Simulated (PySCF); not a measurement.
Geometry relaxation of GaH

System: GaH.
Method: RKS PBE0-D4/def2-TZVP, density fitting (PySCF 2.14.0).

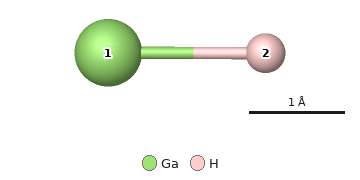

**Figure 1.** The input geometry (ball-and-stick view, seen on its broad side; atoms are numbered from 1 in the order of the input). Sticks mark near contacts. Bond lengths as drawn: Ga–H 1.66 Å.

The input:
```python
import json, numpy as np
from pyscf import gto, scf, dft, mp, cc
EV, BOHR = 27.211386245988, 0.529177210903
mol = gto.M(atom="""
Ga -1.009855 0.461107 0.279268
H -2.462804 1.144019 0.689327
""", basis="def2-tzvp", charge=0, spin=0, max_memory=8670, verbose=0)
def mean_field(mol, dm=None):
    mf = dft.RKS(mol, xc="pbe0").density_fit()
    mf.conv_tol = 1e-9; mf.grids.level = 4
    mf.kernel(dm0=dm)
    if not mf.converged: mf = mf.newton().run(mf.mo_coeff, mf.mo_occ)
    assert mf.converged
    return mf
def d4(mol):
    from pyscf.dispersion.dftd4 import DFTD4Dispersion
    real = gto.M(atom=[(mol.atom_pure_symbol(i), mol.atom_coord(i)) for i in range(2)], unit='B', charge=mol.charge, spin=None, basis='def2-svp', verbose=0)
    r = DFTD4Dispersion(real, xc="pbe0", atm=True).get_dispersion(grad=True); return r["energy"], r["gradient"]
def energy_and_gradient(mol, dm=None):
    mf = mean_field(mol, dm); e, g = d4(mol)
    return mf, (mf.e_tot + e) * EV, (mf.nuc_grad_method().kernel()[:2] + g) * EV / BOHR
out = {}
# rational-function steps on a BFGS-updated Hessian; the first Hessian (eV/A^2) comes from GFN2-xTB
H = np.load("h0.npy"); x = mol.atom_coords(unit="A").ravel(); dm = old = None; trust = 0.2; steps = []
for it in range(90):
    mol.set_geom_(x.reshape(-1, 3), unit="A"); mf, e, g = energy_and_gradient(mol, dm); g = g.ravel(); dm = mf.make_rdm1()
    print(f"relax step {it + 1}: E = {e:.6f} eV, largest force component {abs(g).max():.4f} eV/A", flush=True); steps.append([e, x.reshape(-1, 3).tolist(), (-g).reshape(-1, 3).tolist()])
    if abs(g).max() < 0.008: out['converged'] = True; break
    if old is not None:
        s, z = x - old[0], g - old[1]
        if s @ z > 1e-8: H = H + np.outer(z, z) / (s @ z) - np.outer(H @ s, H @ s) / (s @ H @ s)
        trust = max(0.03, trust / 2) if e > old[2] + 1e-4 else min(0.35, trust * 1.3)
    w, V = np.linalg.eigh(H); w = np.maximum(abs(w), 0.08); f = V.T @ g; M = np.diag(np.append(w, 0.0)); M[-1, :-1] = M[:-1, -1] = f
    dx = V @ (-f / (w - np.linalg.eigvalsh(M)[0])); big = np.linalg.norm(dx.reshape(-1, 3), axis=1).max(); dx *= min(1, trust / big)
    old = (x, g, e); x = x + dx
out.update(energy=e, forces=steps[-1][2], positions=steps[-1][1], steps=steps)
out['s2'] = mf.spin_square()[0]; out['nelec'] = mol.nelec
print(f"Total energy {out['energy']:.6f} eV, <S^2> {out['s2']:.4f}")
json.dump(out, open("out.json", "w"), default=float)
```

Run on 4 threads of Arm Neoverse V1, 23 GiB of memory available, shared host.

Launched with:
```bash
OMP_NUM_THREADS=4 python run.py
```

What the program printed:
```
relax step 1: E = -52386.230935 eV, largest force component 0.2126 eV/A
relax step 2: E = -52386.233731 eV, largest force component 0.0455 eV/A
relax step 3: E = -52386.233877 eV, largest force component 0.0023 eV/A
```

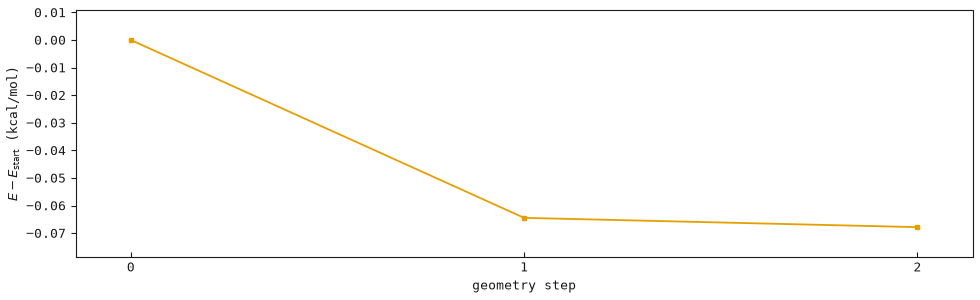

**Figure 2.** Progress of the relaxation, step by step (the first geometry is step 0 here and step 1 in the log). Over 2 geometry steps the energy falls by 0.07 kcal/mol. The largest force component goes from 0.21 to 0.0023 eV/Å. The largest moves after the best rigid fit, 0.012 Å, are those of Ga1 and H2. Largest moves by element: Ga 0.012 Å, H 0.012 Å. Among the contacts that change: Ga1–H2 1.657 → 1.682 Å. (Atoms are counted from 1 in the order of the input.)

```
Total energy -52386.233877 eV, <S^2> 0.0000
```

Trajectory as extended XYZ (Å, eV, eV/Å), 3 frames, from step=1 to step=3:
```
2
Properties=species:S:1:pos:R:3:forces:R:3 step=1 energy=-52386.23093
Ga   -1.0099    0.4611    0.2793    0.2126  -0.0999  -0.0600
H    -2.4628    1.1440    0.6893   -0.2126   0.0999   0.0600
2
Properties=species:S:1:pos:R:3:forces:R:3 step=2 energy=-52386.23373
Ga   -0.9966    0.4549    0.2755   -0.0455   0.0214   0.0128
H    -2.4761    1.1504    0.6930    0.0455  -0.0214  -0.0128
2
Properties=species:S:1:pos:R:3:forces:R:3 step=3 energy=-52386.23388
Ga   -0.9989    0.4561    0.2761   -0.0023   0.0011   0.0006
H    -2.4737    1.1493    0.6923    0.0023  -0.0011  -0.0007
```

Summary:

- outcome: converged
- total energy: −52386.2339 eV
- largest force (length of the vector) at the end: 0.003 eV/Å
- wall time: 2.7 s (CPU time 6.5 s)
- peak memory: 0.42 GiB
